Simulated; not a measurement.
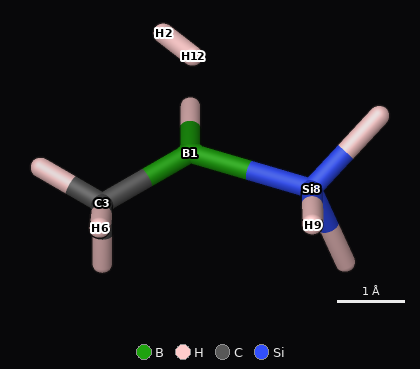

Fig. 1: The structure as given in the input (stick view, seen on its broad side; atoms are numbered from 1 in the order of the input). Bond lengths as drawn: B–C 1.58 Å, B–H 1.21 Å, B–Si 2.04 Å, C–H 1.10 to 1.11 Å, H–H 0.76 Å and H–Si 1.50 to 1.51 Å.

# CH9BSi: molecular dynamics (part 1 of 5)

- system: CH9BSi
- method: RKS PBE/6-31G*

It belongs to a series of runs on one base structure; here: dynamics from the highest image of the converged band. Figures and captions count atoms from 1; the log counts them from 0 in places.

**Output**
```
Engine: dft, aarch64-unknown-linux-gnu
Functional definition: PBE
  parameter kappa = 0.804
  parameter beta = 0.06672455060314922
  exchange = pbe_x(kappa = kappa, mu = beta*pi^2/3)
  correlation = pbe_c(beta = beta)
926 factors; their error is unknown
mean field evaluation 1: about -9722.7010 eV, gradient 4.6e1 eV
mean field evaluation 2: about -9717.5249 eV, gradient 6.1e1 eV
mean field evaluation 4: about -9728.0864 eV, gradient 1.4e0 eV
mean field evaluation 8: about -9728.0941 eV, gradient 1.9e-2 eV
mean field evaluation 16: about -9728.0230 eV, gradient 4.7e-5 eV
mean field -9728.02296287 eV, -357.4982499948 hartree, gradient 4.7e-5 eV, S^2 0.000000; 0 other end points of the search recorded, 0 dependent functions left out
the calculation of the forces begins
reference -9728.02299541 eV, -357.4982511904 hartree; 17, 17 occupied and 50, 50 virtual orbitals, 926 factors
md step     0: t =     0.00 fs  T =   100.0 K  F+E_penalty+E_count = -9728.02296287 eV  E_kin = 0.129260 eV  conserved = -9727.89370287 eV  (25 SCF iters)
these checks for a lower state are left out or cut short: starts, cluster_reference, orbital_swaps, neighbouring_geometries, increment
926 factors; their error is unknown
mean field -9728.01951016 eV, -357.4981231099 hartree, gradient 5.6e-6 eV, S^2 0.000000; 0 other end points of the search recorded, 0 dependent functions left out
the calculation of the forces begins
reference -9728.01954274 eV, -357.4981243072 hartree; 17, 17 occupied and 50, 50 virtual orbitals, 926 factors
md step     1: t =     0.50 fs  T =    97.4 K  F+E_penalty+E_count = -9728.01951016 eV  E_kin = 0.125859 eV  conserved = -9727.89365154 eV  (28 SCF iters)
[... from here on the SCF iterations and repeated set-up lines of each step are left out, up to the last step ...]
md step     2: t =     1.00 fs  T =    90.0 K  F+E_penalty+E_count = -9728.00982143 eV  E_kin = 0.116310 eV  conserved = -9727.89351110 eV  (28 SCF iters)
md step     3: t =     1.50 fs  T =    79.5 K  F+E_penalty+E_count = -9727.99610514 eV  E_kin = 0.102780 eV  conserved = -9727.89332465 eV  (28 SCF iters)
md step     4: t =     2.00 fs  T =    68.2 K  F+E_penalty+E_count = -9727.98130010 eV  E_kin = 0.088156 eV  conserved = -9727.89314415 eV  (28 SCF iters)
md step     5: t =     2.50 fs  T =    58.2 K  F+E_penalty+E_count = -9727.96825796 eV  E_kin = 0.075244 eV  conserved = -9727.89301445 eV  (29 SCF iters)
md step     6: t =     3.00 fs  T =    51.1 K  F+E_penalty+E_count = -9727.95902998 eV  E_kin = 0.066067 eV  conserved = -9727.89296272 eV  (21 SCF iters)
md step     7: t =     3.50 fs  T =    47.5 K  F+E_penalty+E_count = -9727.95444107 eV  E_kin = 0.061449 eV  conserved = -9727.89299191 eV  (21 SCF iters)
md step     8: t =     4.00 fs  T =    47.2 K  F+E_penalty+E_count = -9727.95404423 eV  E_kin = 0.060962 eV  conserved = -9727.89308223 eV  (28 SCF iters)
md step     9: t =     4.50 fs  T =    48.9 K  F+E_penalty+E_count = -9727.95642977 eV  E_kin = 0.063230 eV  conserved = -9727.89319975 eV  (29 SCF iters)
md step    10: t =     5.00 fs  T =    51.4 K  F+E_penalty+E_count = -9727.95975644 eV  E_kin = 0.066447 eV  conserved = -9727.89330904 eV  (29 SCF iters)
md step    11: t =     5.50 fs  T =    53.3 K  F+E_penalty+E_count = -9727.96231201 eV  E_kin = 0.068929 eV  conserved = -9727.89338297 eV  (29 SCF iters)
md step    12: t =     6.00 fs  T =    53.8 K  F+E_penalty+E_count = -9727.96293887 eV  E_kin = 0.069531 eV  conserved = -9727.89340793 eV  (28 SCF iters)
md step    13: t =     6.50 fs  T =    52.5 K  F+E_penalty+E_count = -9727.96124661 eV  E_kin = 0.067863 eV  conserved = -9727.89338339 eV  (28 SCF iters)
md step    14: t =     7.00 fs  T =    49.7 K  F+E_penalty+E_count = -9727.95762150 eV  E_kin = 0.064303 eV  conserved = -9727.89331865 eV  (28 SCF iters)
md step    15: t =     7.50 fs  T =    46.3 K  F+E_penalty+E_count = -9727.95307228 eV  E_kin = 0.059840 eV  conserved = -9727.89323273 eV  (29 SCF iters)
md step    16: t =     8.00 fs  T =    43.1 K  F+E_penalty+E_count = -9727.94892608 eV  E_kin = 0.055773 eV  conserved = -9727.89315283 eV  (28 SCF iters)
md step    17: t =     8.50 fs  T =    41.2 K  F+E_penalty+E_count = -9727.94640711 eV  E_kin = 0.053300 eV  conserved = -9727.89310695 eV  (29 SCF iters)
md step    18: t =     9.00 fs  T =    41.1 K  F+E_penalty+E_count = -9727.94621099 eV  E_kin = 0.053099 eV  conserved = -9727.89311191 eV  (26 SCF iters)
md step    19: t =     9.50 fs  T =    42.6 K  F+E_penalty+E_count = -9727.94825035 eV  E_kin = 0.055086 eV  conserved = -9727.89316452 eV  (28 SCF iters)
md step    20: t =    10.00 fs  T =    45.2 K  F+E_penalty+E_count = -9727.95170235 eV  E_kin = 0.058460 eV  conserved = -9727.89324264 eV  (29 SCF iters)
md step    21: t =    10.50 fs  T =    48.0 K  F+E_penalty+E_count = -9727.95534499 eV  E_kin = 0.062030 eV  conserved = -9727.89331517 eV  (29 SCF iters)
md step    22: t =    11.00 fs  T =    50.0 K  F+E_penalty+E_count = -9727.95803226 eV  E_kin = 0.064677 eV  conserved = -9727.89335507 eV  (28 SCF iters)
md step    23: t =    11.50 fs  T =    50.9 K  F+E_penalty+E_count = -9727.95911422 eV  E_kin = 0.065765 eV  conserved = -9727.89334917 eV  (28 SCF iters)
md step    24: t =    12.00 fs  T =    50.6 K  F+E_penalty+E_count = -9727.95865716 eV  E_kin = 0.065357 eV  conserved = -9727.89330000 eV  (28 SCF iters)
md step    25: t =    12.50 fs  T =    49.7 K  F+E_penalty+E_count = -9727.95741267 eV  E_kin = 0.064189 eV  conserved = -9727.89322413 eV  (29 SCF iters)
md step    26: t =    13.00 fs  T =    49.1 K  F+E_penalty+E_count = -9727.95655414 eV  E_kin = 0.063405 eV  conserved = -9727.89314941 eV  (28 SCF iters)
md step    27: t =    13.50 fs  T =    49.6 K  F+E_penalty+E_count = -9727.95724269 eV  E_kin = 0.064136 eV  conserved = -9727.89310666 eV  (29 SCF iters)
md step    28: t =    14.00 fs  T =    51.9 K  F+E_penalty+E_count = -9727.96014355 eV  E_kin = 0.067024 eV  conserved = -9727.89311929 eV  (21 SCF iters)
md step    29: t =    14.50 fs  T =    55.6 K  F+E_penalty+E_count = -9727.96506100 eV  E_kin = 0.071869 eV  conserved = -9727.89319205 eV  (28 SCF iters)
md step    30: t =    15.00 fs  T =    60.0 K  F+E_penalty+E_count = -9727.97086890 eV  E_kin = 0.077564 eV  conserved = -9727.89330516 eV  (28 SCF iters)
md step    31: t =    15.50 fs  T =    63.7 K  F+E_penalty+E_count = -9727.97582038 eV  E_kin = 0.082400 eV  conserved = -9727.89342030 eV  (28 SCF iters)
md step    32: t =    16.00 fs  T =    65.5 K  F+E_penalty+E_count = -9727.97814614 eV  E_kin = 0.084651 eV  conserved = -9727.89349536 eV  (28 SCF iters)
md step    33: t =    16.50 fs  T =    64.4 K  F+E_penalty+E_count = -9727.97671021 eV  E_kin = 0.083209 eV  conserved = -9727.89350096 eV  (29 SCF iters)
md step    34: t =    17.00 fs  T =    60.4 K  F+E_penalty+E_count = -9727.97147056 eV  E_kin = 0.078041 eV  conserved = -9727.89343000 eV  (29 SCF iters)
md step    35: t =    17.50 fs  T =    54.4 K  F+E_penalty+E_count = -9727.96358688 eV  E_kin = 0.070287 eV  conserved = -9727.89329973 eV  (29 SCF iters)
md step    36: t =    18.00 fs  T =    48.0 K  F+E_penalty+E_count = -9727.95514236 eV  E_kin = 0.061995 eV  conserved = -9727.89314719 eV  (29 SCF iters)
md step    37: t =    18.50 fs  T =    43.0 K  F+E_penalty+E_count = -9727.94855432 eV  E_kin = 0.055535 eV  conserved = -9727.89301930 eV  (26 SCF iters)
md step    38: t =    19.00 fs  T =    40.9 K  F+E_penalty+E_count = -9727.94583591 eV  E_kin = 0.052877 eV  conserved = -9727.89295843 eV  (21 SCF iters)
md step    39: t =    19.50 fs  T =    42.5 K  F+E_penalty+E_count = -9727.94793860 eV  E_kin = 0.054952 eV  conserved = -9727.89298676 eV  (21 SCF iters)
md step    40: t =    20.00 fs  T =    47.4 K  F+E_penalty+E_count = -9727.95441661 eV  E_kin = 0.061321 eV  conserved = -9727.89309580 eV  (21 SCF iters)
md step    41: t =    20.50 fs  T =    54.4 K  F+E_penalty+E_count = -9727.96356340 eV  E_kin = 0.070315 eV  conserved = -9727.89324885 eV  (27 SCF iters)
md step    42: t =    21.00 fs  T =    61.6 K  F+E_penalty+E_count = -9727.97297695 eV  E_kin = 0.079580 eV  conserved = -9727.89339695 eV  (28 SCF iters)
md step    43: t =    21.50 fs  T =    67.2 K  F+E_penalty+E_count = -9727.98031239 eV  E_kin = 0.086813 eV  conserved = -9727.89349964 eV  (28 SCF iters)
md step    44: t =    22.00 fs  T =    69.9 K  F+E_penalty+E_count = -9727.98390868 eV  E_kin = 0.090370 eV  conserved = -9727.89353864 eV  (28 SCF iters)
md step    45: t =    22.50 fs  T =    69.3 K  F+E_penalty+E_count = -9727.98308383 eV  E_kin = 0.089566 eV  conserved = -9727.89351745 eV  (29 SCF iters)
md step    46: t =    23.00 fs  T =    65.5 K  F+E_penalty+E_count = -9727.97809851 eV  E_kin = 0.084647 eV  conserved = -9727.89345190 eV  (29 SCF iters)
md step    47: t =    23.50 fs  T =    59.2 K  F+E_penalty+E_count = -9727.96992744 eV  E_kin = 0.076568 eV  conserved = -9727.89335983 eV  (29 SCF iters)
md step    48: t =    24.00 fs  T =    51.6 K  F+E_penalty+E_count = -9727.95998151 eV  E_kin = 0.066723 eV  conserved = -9727.89325867 eV  (29 SCF iters)
md step    49: t =    24.50 fs  T =    43.8 K  F+E_penalty+E_count = -9727.94983277 eV  E_kin = 0.056668 eV  conserved = -9727.89316514 eV  (29 SCF iters)
md step    50: t =    25.00 fs  T =    37.0 K  F+E_penalty+E_count = -9727.94094495 eV  E_kin = 0.047850 eV  conserved = -9727.89309521 eV  (29 SCF iters)
md step    51: t =    25.50 fs  T =    32.0 K  F+E_penalty+E_count = -9727.93441700 eV  E_kin = 0.041356 eV  conserved = -9727.89306131 eV  (21 SCF iters)
md step    52: t =    26.00 fs  T =    29.2 K  F+E_penalty+E_count = -9727.93078312 eV  E_kin = 0.037714 eV  conserved = -9727.89306863 eV  (21 SCF iters)
md step    53: t =    26.50 fs  T =    28.5 K  F+E_penalty+E_count = -9727.92992745 eV  E_kin = 0.036814 eV  conserved = -9727.89311307 eV  (29 SCF iters)
md step    54: t =    27.00 fs  T =    29.4 K  F+E_penalty+E_count = -9727.93115511 eV  E_kin = 0.037975 eV  conserved = -9727.89317966 eV  (28 SCF iters)
md step    55: t =    27.50 fs  T =    31.1 K  F+E_penalty+E_count = -9727.93343236 eV  E_kin = 0.040187 eV  conserved = -9727.89324530 eV  (28 SCF iters)
md step    56: t =    28.00 fs  T =    32.9 K  F+E_penalty+E_count = -9727.93575389 eV  E_kin = 0.042469 eV  conserved = -9727.89328516 eV  (29 SCF iters)
md step    57: t =    28.50 fs  T =    34.2 K  F+E_penalty+E_count = -9727.93753291 eV  E_kin = 0.044251 eV  conserved = -9727.89328172 eV  (26 SCF iters)
md step    58: t =    29.00 fs  T =    35.3 K  F+E_penalty+E_count = -9727.93885876 eV  E_kin = 0.045622 eV  conserved = -9727.89323685 eV  (29 SCF iters)
md step    59: t =    29.50 fs  T =    36.6 K  F+E_penalty+E_count = -9727.94045884 eV  E_kin = 0.047284 eV  conserved = -9727.89317467 eV  (28 SCF iters)
md step    60: t =    30.00 fs  T =    38.8 K  F+E_penalty+E_count = -9727.94331523 eV  E_kin = 0.050181 eV  conserved = -9727.89313380 eV  (29 SCF iters)
md step    61: t =    30.50 fs  T =    42.5 K  F+E_penalty+E_count = -9727.94807030 eV  E_kin = 0.054923 eV  conserved = -9727.89314705 eV  (29 SCF iters)
md step    62: t =    31.00 fs  T =    47.4 K  F+E_penalty+E_count = -9727.95452876 eV  E_kin = 0.061308 eV  conserved = -9727.89322103 eV  (29 SCF iters)
md step    63: t =    31.50 fs  T =    52.8 K  F+E_penalty+E_count = -9727.96156173 eV  E_kin = 0.068232 eV  conserved = -9727.89332971 eV  (29 SCF iters)
md step    64: t =    32.00 fs  T =    57.3 K  F+E_penalty+E_count = -9727.96750816 eV  E_kin = 0.074081 eV  conserved = -9727.89342677 eV  (28 SCF iters)
md step    65: t =    32.50 fs  T =    59.9 K  F+E_penalty+E_count = -9727.97088221 eV  E_kin = 0.077413 eV  conserved = -9727.89346949 eV  (27 SCF iters)
md step    66: t =    33.00 fs  T =    60.0 K  F+E_penalty+E_count = -9727.97102623 eV  E_kin = 0.077587 eV  conserved = -9727.89343963 eV  (28 SCF iters)
md step    67: t =    33.50 fs  T =    58.1 K  F+E_penalty+E_count = -9727.96839466 eV  E_kin = 0.075044 eV  conserved = -9727.89335019 eV  (28 SCF iters)
md step    68: t =    34.00 fs  T =    55.0 K  F+E_penalty+E_count = -9727.96435896 eV  E_kin = 0.071121 eV  conserved = -9727.89323771 eV  (28 SCF iters)
md step    69: t =    34.50 fs  T =    52.2 K  F+E_penalty+E_count = -9727.96065085 eV  E_kin = 0.067506 eV  conserved = -9727.89314479 eV  (28 SCF iters)
md step    70: t =    35.00 fs  T =    50.8 K  F+E_penalty+E_count = -9727.95870825 eV  E_kin = 0.065606 eV  conserved = -9727.89310211 eV  (29 SCF iters)
md step    71: t =    35.50 fs  T =    51.1 K  F+E_penalty+E_count = -9727.95919980 eV  E_kin = 0.066082 eV  conserved = -9727.89311740 eV  (29 SCF iters)
md step    72: t =    36.00 fs  T =    53.2 K  F+E_penalty+E_count = -9727.96189638 eV  E_kin = 0.068720 eV  conserved = -9727.89317638 eV  (29 SCF iters)
md step    73: t =    36.50 fs  T =    56.2 K  F+E_penalty+E_count = -9727.96588388 eV  E_kin = 0.072631 eV  conserved = -9727.89325268 eV  (28 SCF iters)
md step    74: t =    37.00 fs  T =    59.3 K  F+E_penalty+E_count = -9727.96996269 eV  E_kin = 0.076641 eV  conserved = -9727.89332218 eV  (29 SCF iters)
md step    75: t =    37.50 fs  T =    61.6 K  F+E_penalty+E_count = -9727.97301896 eV  E_kin = 0.079646 eV  conserved = -9727.89337289 eV  (29 SCF iters)
md step    76: t =    38.00 fs  T =    62.5 K  F+E_penalty+E_count = -9727.97422084 eV  E_kin = 0.080817 eV  conserved = -9727.89340410 eV  (25 SCF iters)
md step    77: t =    38.50 fs  T =    61.6 K  F+E_penalty+E_count = -9727.97304667 eV  E_kin = 0.079629 eV  conserved = -9727.89341755 eV  (28 SCF iters)
md step    78: t =    39.00 fs  T =    58.7 K  F+E_penalty+E_count = -9727.96927668 eV  E_kin = 0.075869 eV  conserved = -9727.89340805 eV  (28 SCF iters)
md step    79: t =    39.50 fs  T =    53.9 K  F+E_penalty+E_count = -9727.96307535 eV  E_kin = 0.069710 eV  conserved = -9727.89336504 eV  (28 SCF iters)
md step    80: t =    40.00 fs  T =    47.9 K  F+E_penalty+E_count = -9727.95514516 eV  E_kin = 0.061862 eV  conserved = -9727.89328333 eV  (28 SCF iters)
md step    81: t =    40.50 fs  T =    41.5 K  F+E_penalty+E_count = -9727.94679123 eV  E_kin = 0.053617 eV  conserved = -9727.89317423 eV  (29 SCF iters)
md step    82: t =    41.00 fs  T =    36.1 K  F+E_penalty+E_count = -9727.93973376 eV  E_kin = 0.046667 eV  conserved = -9727.89306715 eV  (29 SCF iters)
md step    83: t =    41.50 fs  T =    33.0 K  F+E_penalty+E_count = -9727.93565097 eV  E_kin = 0.042653 eV  conserved = -9727.89299794 eV  (21 SCF iters)
md step    84: t =    42.00 fs  T =    33.0 K  F+E_penalty+E_count = -9727.93562242 eV  E_kin = 0.042629 eV  conserved = -9727.89299338 eV  (20 SCF iters)
md step    85: t =    42.50 fs  T =    36.1 K  F+E_penalty+E_count = -9727.93972157 eV  E_kin = 0.046665 eV  conserved = -9727.89305692 eV  (20 SCF iters)
md step    86: t =    43.00 fs  T =    41.6 K  F+E_penalty+E_count = -9727.94695918 eV  E_kin = 0.053792 eV  conserved = -9727.89316718 eV  (28 SCF iters)
md step    87: t =    43.50 fs  T =    48.2 K  F+E_penalty+E_count = -9727.95561194 eV  E_kin = 0.062325 eV  conserved = -9727.89328712 eV  (28 SCF iters)
md step    88: t =    44.00 fs  T =    54.5 K  F+E_penalty+E_count = -9727.96379895 eV  E_kin = 0.070420 eV  conserved = -9727.89337880 eV  (28 SCF iters)
md step    89: t =    44.50 fs  T =    59.3 K  F+E_penalty+E_count = -9727.97006700 eV  E_kin = 0.076647 eV  conserved = -9727.89342009 eV  (27 SCF iters)
md step    90: t =    45.00 fs  T =    62.1 K  F+E_penalty+E_count = -9727.97374255 eV  E_kin = 0.080331 eV  conserved = -9727.89341195 eV  (27 SCF iters)
md step    91: t =    45.50 fs  T =    63.1 K  F+E_penalty+E_count = -9727.97492758 eV  E_kin = 0.081552 eV  conserved = -9727.89337531 eV  (28 SCF iters)
md step    92: t =    46.00 fs  T =    62.5 K  F+E_penalty+E_count = -9727.97418419 eV  E_kin = 0.080846 eV  conserved = -9727.89333801 eV  (27 SCF iters)
md step    93: t =    46.50 fs  T =    61.0 K  F+E_penalty+E_count = -9727.97210895 eV  E_kin = 0.078791 eV  conserved = -9727.89331802 eV  (28 SCF iters)
md step    94: t =    47.00 fs  T =    58.6 K  F+E_penalty+E_count = -9727.96905092 eV  E_kin = 0.075737 eV  conserved = -9727.89331401 eV  (28 SCF iters)
md step    95: t =    47.50 fs  T =    55.6 K  F+E_penalty+E_count = -9727.96512000 eV  E_kin = 0.071811 eV  conserved = -9727.89330941 eV  (26 SCF iters)
md step    96: t =    48.00 fs  T =    51.9 K  F+E_penalty+E_count = -9727.96042797 eV  E_kin = 0.067141 eV  conserved = -9727.89328684 eV  (28 SCF iters)
md step    97: t =    48.50 fs  T =    48.0 K  F+E_penalty+E_count = -9727.95534904 eV  E_kin = 0.062108 eV  conserved = -9727.89324134 eV  (28 SCF iters)
md step    98: t =    49.00 fs  T =    44.4 K  F+E_penalty+E_count = -9727.95059887 eV  E_kin = 0.057415 eV  conserved = -9727.89318389 eV  (28 SCF iters)
md step    99: t =    49.50 fs  T =    41.7 K  F+E_penalty+E_count = -9727.94707561 eV  E_kin = 0.053941 eV  conserved = -9727.89313417 eV  (28 SCF iters)
md step   100: t =    50.00 fs  T =    40.6 K  F+E_penalty+E_count = -9727.94556260 eV  E_kin = 0.052453 eV  conserved = -9727.89310995 eV  (28 SCF iters)
md step   101: t =    50.50 fs  T =    41.3 K  F+E_penalty+E_count = -9727.94645370 eV  E_kin = 0.053335 eV  conserved = -9727.89311848 eV  (28 SCF iters)
md step   102: t =    51.00 fs  T =    43.7 K  F+E_penalty+E_count = -9727.94962958 eV  E_kin = 0.056474 eV  conserved = -9727.89315600 eV  (28 SCF iters)
md step   103: t =    51.50 fs  T =    47.4 K  F+E_penalty+E_count = -9727.95451695 eV  E_kin = 0.061308 eV  conserved = -9727.89320895 eV  (28 SCF iters)
md step   104: t =    52.00 fs  T =    51.9 K  F+E_penalty+E_count = -9727.96029174 eV  E_kin = 0.067030 eV  conserved = -9727.89326142 eV  (28 SCF iters)
md step   105: t =    52.50 fs  T =    56.3 K  F+E_penalty+E_count = -9727.96612505 eV  E_kin = 0.072823 eV  conserved = -9727.89330173 eV  (28 SCF iters)
md step   106: t =    53.00 fs  T =    60.4 K  F+E_penalty+E_count = -9727.97136712 eV  E_kin = 0.078040 eV  conserved = -9727.89332665 eV  (28 SCF iters)
md step   107: t =    53.50 fs  T =    63.6 K  F+E_penalty+E_count = -9727.97560003 eV  E_kin = 0.082259 eV  conserved = -9727.89334147 eV  (29 SCF iters)
md step   108: t =    54.00 fs  T =    65.9 K  F+E_penalty+E_count = -9727.97856404 eV  E_kin = 0.085211 eV  conserved = -9727.89335315 eV  (28 SCF iters)
md step   109: t =    54.50 fs  T =    67.1 K  F+E_penalty+E_count = -9727.98005430 eV  E_kin = 0.086692 eV  conserved = -9727.89336277 eV  (28 SCF iters)
md step   110: t =    55.00 fs  T =    67.0 K  F+E_penalty+E_count = -9727.97990704 eV  E_kin = 0.086545 eV  conserved = -9727.89336240 eV  (29 SCF iters)
md step   111: t =    55.50 fs  T =    65.6 K  F+E_penalty+E_count = -9727.97811684 eV  E_kin = 0.084775 eV  conserved = -9727.89334163 eV  (29 SCF iters)
md step   112: t =    56.00 fs  T =    63.2 K  F+E_penalty+E_count = -9727.97499139 eV  E_kin = 0.081694 eV  conserved = -9727.89329771 eV  (29 SCF iters)
md step   113: t =    56.50 fs  T =    60.3 K  F+E_penalty+E_count = -9727.97119422 eV  E_kin = 0.077954 eV  conserved = -9727.89323990 eV  (29 SCF iters)
md step   114: t =    57.00 fs  T =    57.6 K  F+E_penalty+E_count = -9727.96760562 eV  E_kin = 0.074420 eV  conserved = -9727.89318577 eV  (25 SCF iters)
md step   115: t =    57.50 fs  T =    55.6 K  F+E_penalty+E_count = -9727.96505986 eV  E_kin = 0.071909 eV  conserved = -9727.89315118 eV  (29 SCF iters)
md step   116: t =    58.00 fs  T =    54.9 K  F+E_penalty+E_count = -9727.96409145 eV  E_kin = 0.070946 eV  conserved = -9727.89314522 eV  (29 SCF iters)
md step   117: t =    58.50 fs  T =    55.4 K  F+E_penalty+E_count = -9727.96478709 eV  E_kin = 0.071619 eV  conserved = -9727.89316791 eV  (28 SCF iters)
md step   118: t =    59.00 fs  T =    56.9 K  F+E_penalty+E_count = -9727.96678196 eV  E_kin = 0.073571 eV  conserved = -9727.89321141 eV  (29 SCF iters)
md step   119: t =    59.50 fs  T =    58.9 K  F+E_penalty+E_count = -9727.96938767 eV  E_kin = 0.076126 eV  conserved = -9727.89326135 eV  (28 SCF iters)
md step   120: t =    60.00 fs  T =    60.7 K  F+E_penalty+E_count = -9727.97181841 eV  E_kin = 0.078516 eV  conserved = -9727.89330214 eV  (28 SCF iters)
md step   121: t =    60.50 fs  T =    62.0 K  F+E_penalty+E_count = -9727.97344391 eV  E_kin = 0.080122 eV  conserved = -9727.89332187 eV  (29 SCF iters)
md step   122: t =    61.00 fs  T =    62.4 K  F+E_penalty+E_count = -9727.97397449 eV  E_kin = 0.080656 eV  conserved = -9727.89331881 eV  (29 SCF iters)
```

The PBE/6-31G* dynamics run behind this (12 atoms in its input) needed 5.8 min on one thread of Arm Neoverse V2, with a peak memory of 0.1 GiB. Launch command: `dft run input.yaml --threads 1 --pin off --max-ram 2048MiB --backend cpu --events-out ev --progress --plain --runs-dir out`. The host was shared with other jobs. The program was a development build.
